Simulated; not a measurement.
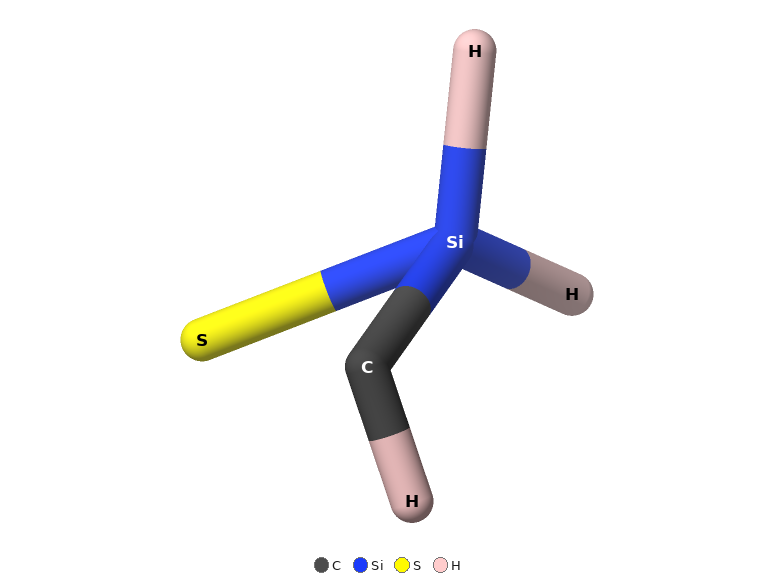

The structure as it stands in the input.

Input:

```yaml
crystal:
  periodic: [false, false, false]
  atoms:
    - {symbol: C, position_ang: [-0.723544, -1.086108, 0.206729]}
    - {symbol: Si, position_ang: [0.415487, 0.364133, 0.250667]}
    - {symbol: S, position_ang: [-1.492475, 0.586493, -0.685720]}
    - {symbol: H, position_ang: [-0.431016, -1.718147, -0.673490]}
    - {symbol: H, position_ang: [1.588669, 0.741068, -0.647875]}
    - {symbol: H, position_ang: [0.642879, 1.112562, 1.549690]}
basis:
  gaussian: {orbitals: def2-TZVPD}
total_charge: -1
hamiltonian: {xc: pbe0, dispersion: d4}
relax: {f_tol: 0.005, max_steps: 200}
```

It was started with:

```sh
dft run in.yaml --threads 2 --pin off --events-out ev --progress --plain --max-ram 4352MiB
```

Result (its end):

```
938 factors; their error is unknown
mean field -19790.58982000 eV, -727.2907613413 hartree, gradient 3.1e-5 eV, S^2 0.000000; 1 other end points of the search recorded, 0 dependent functions left out
the calculation of the forces begins
reference -19790.58986010 eV, -727.2907628150 hartree; 20, 20 occupied and 133, 133 virtual orbitals, 938 factors
Total energy: -19790.72639899 eV, -727.2957805268 hartree
Atom 0 at    -0.704933    -1.063132     0.187895 Å, force     0.000943     0.003681     0.000536 eV/Å
Atom 1 at     0.395849     0.379050     0.245070 Å, force     0.003062    -0.002757    -0.004459 eV/Å
Atom 2 at    -1.478689     0.565945    -0.665305 Å, force     0.001142     0.001015     0.001037 eV/Å
Atom 3 at    -0.428295    -1.699741    -0.669453 Å, force    -0.000940    -0.002875     0.000919 eV/Å
Atom 4 at     1.575022     0.712535    -0.631585 Å, force    -0.001386     0.001767     0.000164 eV/Å
Atom 5 at     0.641046     1.105344     1.533379 Å, force    -0.002822    -0.000831     0.001803 eV/Å
Dipole moment:     0.398333     0.303909    -0.138546 e Å
```

Timing: the PBE0-D4/def2-TZVPD run behind this (6 atoms in its input) took 30 s of wall time on 2 threads of Arm Neoverse V1. The host was shared with other jobs. The program was a development build.
